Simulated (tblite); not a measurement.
# Molecular dynamics of CuPH₃Br (charge −1)

- system: CuPH₃Br (Cu(PH3)Br), charge −1, multiplicity 2
- method: IPEA1-xTB, R-SCC, ALPB solvent furane (tblite 0.8.0)

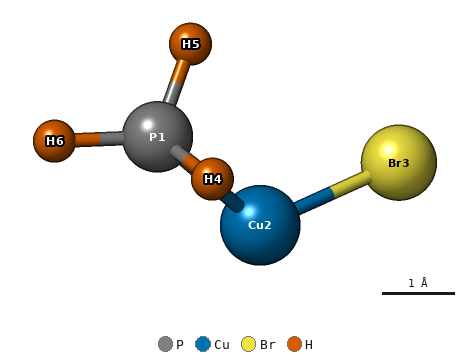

Figure 1. The structure as given in the input (ball-and-stick view, seen at a tilt; atoms are numbered from 1 in the order of the input). Sticks mark near contacts. Bond lengths as drawn: Br–Cu 2.34 Å, Cu–P 2.63 Å and H–P 1.43 to 1.45 Å.

## The input (script.py)
```python
# IPEA1-xTB molecular dynamics with ASE
import json
import numpy as np
from ase import Atoms
from rdkit import Chem
from rdkit.Chem import AllChem
from tblite.ase import TBLite
from ase.units import kJ, mol as mol_
from ase.units import Debye
from ase import units
from ase.md.velocitydistribution import MaxwellBoltzmannDistribution, Stationary, ZeroRotation
from ase.md.bussi import Bussi

mol = Chem.AddHs(Chem.MolFromSmiles('[PH3]->[Cu][Br]'))
AllChem.EmbedMolecule(mol, randomSeed=2054)
AllChem.MMFFOptimizeMolecule(mol, maxIters=500)
atoms = Atoms([a.GetSymbol() for a in mol.GetAtoms()], positions=mol.GetConformer().GetPositions())
start = atoms.get_positions()

atoms.calc = TBLite(
    method="IPEA1-xTB",
    charge=-1,
    multiplicity=2,
    solvation=("alpb", "furane"),
    verbosity=0,
)
MaxwellBoltzmannDistribution(atoms, temperature_K=150, rng=np.random.default_rng(717))
Stationary(atoms)
ZeroRotation(atoms)
dyn = Bussi(atoms, timestep=0.5 * units.fs, temperature_K=300, taut=50 * units.fs, rng=np.random.default_rng(717), trajectory="md.traj", logfile="-", loginterval=20)
dyn.run(600)
print(f"Potential energy: {atoms.get_potential_energy() / (kJ / mol_):.6f} kJ/mol")
print(f"Dipole: {np.linalg.norm(atoms.get_dipole_moment()) / Debye:.4f} D")
for a, q in zip(atoms, atoms.get_charges()):
    print(f"{a.symbol}{a.index + 1} {q:+.4f}")
print("Final positions (angstrom):")
for a in atoms:
    print(f"{a.symbol:<2} {a.x:12.6f} {a.y:12.6f} {a.z:12.6f}")
json.dump(dict(energy=atoms.get_potential_energy(), forces=atoms.get_forces().tolist(), dipole=atoms.get_dipole_moment().tolist(), charges=atoms.get_charges().tolist(),
               symbols=atoms.get_chemical_symbols(), start=start.tolist(), final=atoms.positions.tolist()), open("results.json", "w"))
```

Run on 1 thread of Arm Neoverse V1, 24 GiB of memory available, shared host.

Launched with:
```bash
python script.py
```

## Log
```
[17:43:53] UFFTYPER: Unrecognized atom type: Cu6+1 (1)
Time[ps]      Etot[eV]     Epot[eV]     Ekin[eV]    T[K]
0.0000        -350.8845    -350.9826       0.0981   126.5
0.0100        -350.9027    -351.6554       0.7527   970.6
0.0200        -350.9825    -351.8018       0.8193  1056.3
0.0300        -351.0151    -351.8279       0.8128  1048.0
0.0400        -350.9399    -351.7814       0.8415  1085.1
0.0500        -350.9258    -351.1795       0.2537   327.2
0.0600        -350.9136    -351.5648       0.6513   839.8
0.0700        -351.0088    -352.0847       1.0759  1387.2
0.0800        -351.1747    -351.6951       0.5204   671.0
0.0900        -351.3222    -351.7991       0.4769   614.9
0.1000        -351.3299    -351.6871       0.3572   460.6
0.1100        -351.3547    -351.8433       0.4886   630.0
0.1200        -351.5620    -352.0990       0.5370   692.4
0.1300        -351.6443    -351.9551       0.3108   400.7
0.1400        -351.5811    -351.9741       0.3930   506.7
0.1500        -351.6734    -352.0073       0.3339   430.6
0.1600        -351.7655    -351.8845       0.1190   153.4
0.1700        -351.7653    -352.0570       0.2917   376.1
0.1800        -351.7185    -352.0381       0.3196   412.1
0.1900        -351.8076    -352.0469       0.2393   308.6
0.2000        -351.7868    -352.1166       0.3298   425.3
0.2100        -351.7572    -351.9998       0.2427   312.9
0.2200        -351.8208    -352.1039       0.2831   365.0
0.2300        -351.7838    -352.0102       0.2264   291.9
0.2400        -351.7892    -351.9133       0.1241   160.1
0.2500        -351.7637    -352.0602       0.2965   382.3
0.2600        -351.7292    -352.0790       0.3497   450.9
0.2700        -351.6587    -352.0634       0.4047   521.8
0.2800        -351.6348    -352.1237       0.4889   630.4
0.2900        -351.6148    -351.8419       0.2271   292.8
0.3000        -351.6384    -351.9171       0.2787   359.4
Potential energy: -33954.840750 kJ/mol
Dipole: 11.8340 D
P1 +0.0006
Cu2 -0.7958
Br3 -0.1866
H4 -0.0246
H5 +0.0027
H6 +0.0038
Final positions (angstrom):
P     -0.533126     0.219020     0.326968
Cu     1.299608    -0.413063    -1.379244
Br     3.094856    -0.595942    -0.068071
H     -0.759609     1.633184     0.220673
H     -1.798679    -0.071880     0.860503
H      0.042323     0.181105     1.557986
```

## Trajectory as extended XYZ (Å, eV, eV/Å), 15 of the 31 frames kept, from step=0 to step=600
```
6
Properties=species:S:1:pos:R:3:forces:R:3 step=0 time_fs=0.0 energy=-350.98261 temperature=126.5
P    -0.9603    0.3153    0.1269    0.6321  -0.0703  -0.1230
Cu    1.2472   -0.2978   -1.1620   -0.0338   0.1178  -0.2095
Br    3.3159   -0.7149   -0.1449   -0.6152   0.1516   0.0121
H    -1.3351   -1.0650    0.2325    0.0653   2.4011   0.4632
H    -0.2330    0.8257    1.2527   -1.8797  -0.8858  -1.2533
H    -2.0346    1.1885   -0.3052    1.8313  -1.7143   1.1103
6
Properties=species:S:1:pos:R:3:forces:R:3 step=40 time_fs=20.0 energy=-351.80177 temperature=1056.3
P    -0.8341    0.2851    0.1162    0.6059   0.6096   0.9082
Cu    1.2680   -0.2942   -1.1555   -1.0852   0.0873  -0.0165
Br    3.2634   -0.7073   -0.1529    0.0399   0.0739   0.2055
H    -1.5079   -0.7291    0.6529   -0.0458  -1.4402  -0.1078
H    -1.1401    0.9206    1.3313    0.7222   0.3282   0.3295
H    -1.9892    0.8569   -0.2519   -0.2370   0.3411  -1.3189
6
Properties=species:S:1:pos:R:3:forces:R:3 step=80 time_fs=40.0 energy=-351.78141 temperature=1085.1
P    -0.6716    0.2565    0.1602    0.0907   1.0960   0.1485
Cu    1.2384   -0.2870   -1.1534    0.1935  -0.2502  -0.3573
Br    3.2165   -0.6972   -0.1507    0.5361  -0.0147   0.3469
H    -1.3199   -0.8990    0.2518   -0.5798  -0.7693   0.1490
H    -1.6267    1.0166    0.9208    0.6168  -0.5246  -0.6925
H    -1.0995    0.5562   -1.0963   -0.8573   0.4627   0.4054
6
Properties=species:S:1:pos:R:3:forces:R:3 step=120 time_fs=60.0 energy=-351.56485 temperature=839.8
P    -0.5577    0.2415    0.1392   -1.3596  -0.4395  -0.5362
Cu    1.2100   -0.2898   -1.1659    0.8335  -0.2062  -0.6128
Br    3.1893   -0.6875   -0.1345    0.5504  -0.1052   0.2462
H    -1.0333   -1.1254    0.0431   -0.1021   2.1243   0.5720
H    -1.3551    0.9015    1.1848    0.3926  -1.0675  -1.2457
H    -1.2085    0.7648   -0.9967   -0.3149  -0.3059   1.5765
6
Properties=species:S:1:pos:R:3:forces:R:3 step=180 time_fs=90.0 energy=-351.79913 temperature=614.9
P    -0.5939    0.2586    0.1229    1.8626   2.4503   1.2367
Cu    1.2184   -0.3074   -1.2332    0.1259  -0.0236  -0.8363
Br    3.1849   -0.6786   -0.0968   -0.1177   0.1056   0.1754
H    -1.1509   -0.9068    0.1309   -1.2866  -1.8988   0.3560
H     0.1047    0.2231    1.3494   -1.0241  -0.0672  -0.6702
H    -1.6200    1.1016    0.4978    0.4399  -0.5663  -0.2618
6
Properties=species:S:1:pos:R:3:forces:R:3 step=220 time_fs=110.0 energy=-351.84327 temperature=630.0
P    -0.5768    0.2468    0.2008   -1.8502   0.1594   2.3838
Cu    1.2281   -0.3182   -1.3161   -0.1578  -0.0107   0.2198
Br    3.1791   -0.6694   -0.0687   -0.4233   0.1327  -0.1448
H    -1.6365   -0.6874    0.3922    1.0783   0.8857  -0.8159
H    -0.2993    0.0683    1.5663    0.3909  -0.0349  -0.5228
H    -1.4007    1.3540    0.6236    0.9621  -1.1322  -1.1202
6
Properties=species:S:1:pos:R:3:forces:R:3 step=260 time_fs=130.0 energy=-351.95511 temperature=400.7
P    -0.5474    0.2148    0.3228    0.4244  -1.9668  -1.4568
Cu    1.2359   -0.3260   -1.3778    0.3131  -0.0733   0.6256
Br    3.1590   -0.6578   -0.0517   -0.3217   0.0508  -0.3205
H    -1.7083   -0.2813   -0.2495    0.4915   0.1319   1.0181
H    -0.6501    0.1173    1.6747   -0.5615   0.2899  -0.1798
H    -0.7880    1.4494   -0.0479   -0.3457   1.5675   0.3134
6
Properties=species:S:1:pos:R:3:forces:R:3 step=300 time_fs=150.0 energy=-352.00732 temperature=430.6
P    -0.4970    0.1726    0.3600    1.1003   0.5591   0.3163
Cu    1.2549   -0.3348   -1.3969    0.1547  -0.1013   0.5847
Br    3.1246   -0.6444   -0.0514   -0.1300   0.0251  -0.2673
H    -1.6561    0.0608   -0.2497   -1.3261  -0.1468  -1.0391
H    -1.1843    0.4958    1.5106    0.1584  -0.3032   0.6539
H    -0.3206    1.5144    0.1543    0.0427  -0.0329  -0.2485
6
Properties=species:S:1:pos:R:3:forces:R:3 step=340 time_fs=170.0 energy=-352.05698 temperature=376.1
P    -0.4730    0.1696    0.3415   -0.9142   1.5042  -0.1792
Cu    1.2753   -0.3472   -1.3824   -0.4592   0.0469   0.1998
Br    3.0959   -0.6338   -0.0608    0.3635  -0.0728   0.1063
H    -1.7666    0.3174   -0.1885    1.0825  -0.0032   0.1281
H    -1.0398    0.2470    1.6232    0.4079  -0.2054  -0.1221
H    -0.1071    1.5437    0.3801   -0.4805  -1.2697  -0.1329
6
Properties=species:S:1:pos:R:3:forces:R:3 step=380 time_fs=190.0 energy=-352.04694 temperature=308.6
P    -0.4547    0.1969    0.2959   -0.3357  -0.5312  -1.8213
Cu    1.2714   -0.3583   -1.3587   -0.7539   0.0913  -0.4251
Br    3.0840   -0.6265   -0.0643    0.6172  -0.1072   0.4735
H    -1.7618    0.4708   -0.0826    0.8163  -0.4103   0.7236
H    -0.4552   -0.4976    1.4415   -0.4857   0.0919   0.4551
H    -0.0775    1.4164    0.6464    0.1417   0.8655   0.5942
6
Properties=species:S:1:pos:R:3:forces:R:3 step=420 time_fs=210.0 energy=-351.99980 temperature=312.9
P    -0.3932    0.2195    0.2230    1.5887   0.5215   0.7836
Cu    1.2236   -0.3615   -1.3548   -0.1864  -0.0694  -0.2029
Br    3.0987   -0.6240   -0.0484    0.0589   0.0671   0.0727
H    -1.6881    0.3131    0.3332   -2.1224   0.0924  -0.6126
H    -0.3548   -0.7471    1.1523    0.2485  -0.9231   0.2103
H    -0.2897    1.1376    1.2495    0.4126   0.3115  -0.2511
6
Properties=species:S:1:pos:R:3:forces:R:3 step=480 time_fs=240.0 energy=-351.91335 temperature=160.1
P    -0.3061    0.2392    0.2262   -2.8422  -0.6479   0.4205
Cu    1.1634   -0.3710   -1.3762    0.9536  -0.1082   0.1814
Br    3.1206   -0.6162   -0.0243   -0.4166   0.0246  -0.4431
H    -1.6833    0.5136   -0.1183    1.6009  -0.3727   0.0262
H    -0.5917   -1.0510    0.6954    0.2435   0.4488  -0.6788
H    -0.6687    0.6202    1.4972    0.4607   0.6553   0.4940
6
Properties=species:S:1:pos:R:3:forces:R:3 step=520 time_fs=260.0 energy=-352.07896 temperature=450.9
P    -0.3604    0.2276    0.2769    0.6628   1.2402  -0.4412
Cu    1.1926   -0.3846   -1.3881    0.6384  -0.0214   0.2647
Br    3.1157   -0.6092   -0.0302   -0.1862  -0.0237  -0.3104
H    -1.4320    0.8911   -0.2177   -0.0802   0.3947   0.3221
H    -1.0295   -0.9022    0.3846   -0.6079  -1.1284   0.7672
H    -0.2723    0.7453    1.5658   -0.4269  -0.4614  -0.6025
6
Properties=species:S:1:pos:R:3:forces:R:3 step=560 time_fs=280.0 energy=-352.12371 temperature=630.4
P    -0.4681    0.2227    0.3023    0.5206  -1.6006   0.1799
Cu    1.2601   -0.4009   -1.3846   -0.5528   0.0978   0.0334
Br    3.1007   -0.6021   -0.0519    0.1986  -0.0227   0.1505
H    -1.0426    1.3986    0.1778   -0.8451   1.0635  -0.3619
H    -1.5114   -0.5628    0.7582    0.5095   0.5615  -0.3866
H     0.0642    0.5180    1.5124    0.1691  -0.0996   0.3847
6
Properties=species:S:1:pos:R:3:forces:R:3 step=600 time_fs=300.0 energy=-351.91712 temperature=359.4
P    -0.5331    0.2190    0.3270   -0.8836   1.2569   0.3383
Cu    1.2996   -0.4131   -1.3792   -1.0710   0.2075  -0.4112
Br    3.0949   -0.5959   -0.0681    0.5451  -0.0616   0.5712
H    -0.7596    1.6332    0.2207    0.3971  -1.8057   0.1809
H    -1.7987   -0.0719    0.8605    0.8026   0.1332  -0.7456
H     0.0423    0.1811    1.5580    0.2099   0.2697   0.0664
```

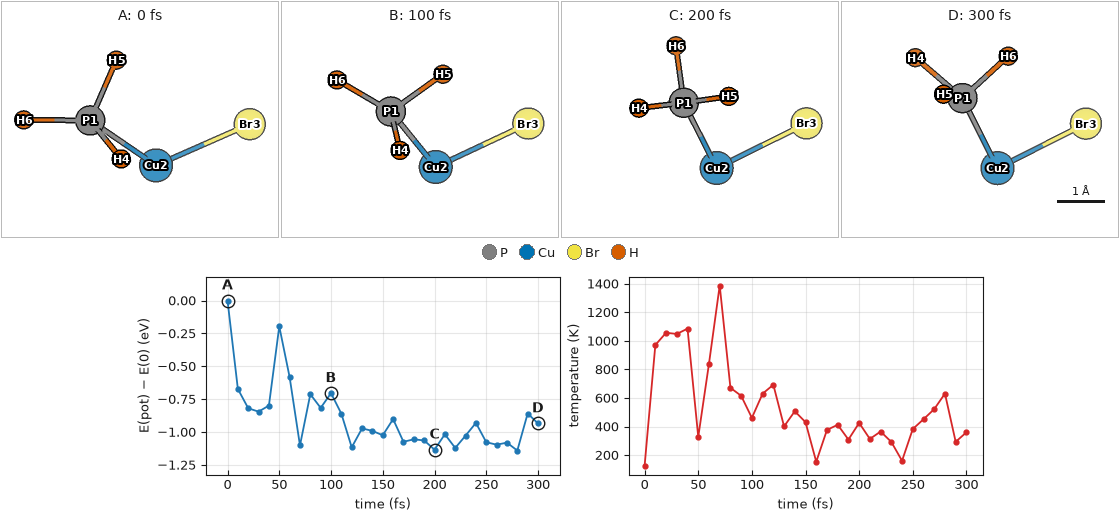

Figure 2. Frames of the molecular dynamics (ball-and-stick, seen at a tilt) above the curves, on which the letters mark them. The trajectory kept here has 31 frames over 300 fs. The temperature starts at 126 K, ranges from 126 to 1387 K and averages 367 K over the second half. The potential energy ends 0.935 eV below its first value. After an unweighted best fit of the last frame on the first, the root-mean-square displacement is 1.28 Å.

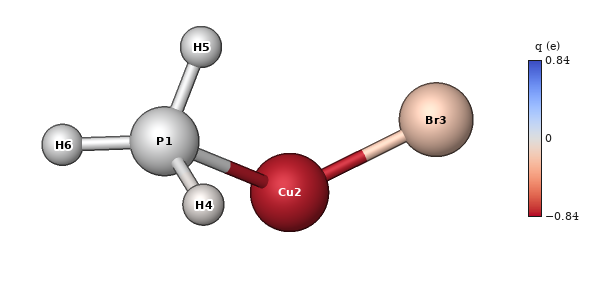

Figure 3. Mulliken charges, as the colour of each atom (ball-and-stick view, seen at a tilt; atoms are numbered from 1 in the order of the input). By element: P 0.00, Cu −0.80, Br −0.19 and H −0.02 to 0.00 e.

## Results in brief

- outcome: finished
- mean temperature over the second half: 367 K
- trajectory: 31 frames kept, 300 fs
- potential energy (last step): −12.932716 hartree
- largest force (last step): 1.858 eV/Å
- wall time: 3.3 s
- peak memory: 0.14 GiB

## Remarks

So short a trajectory is not equilibrated.
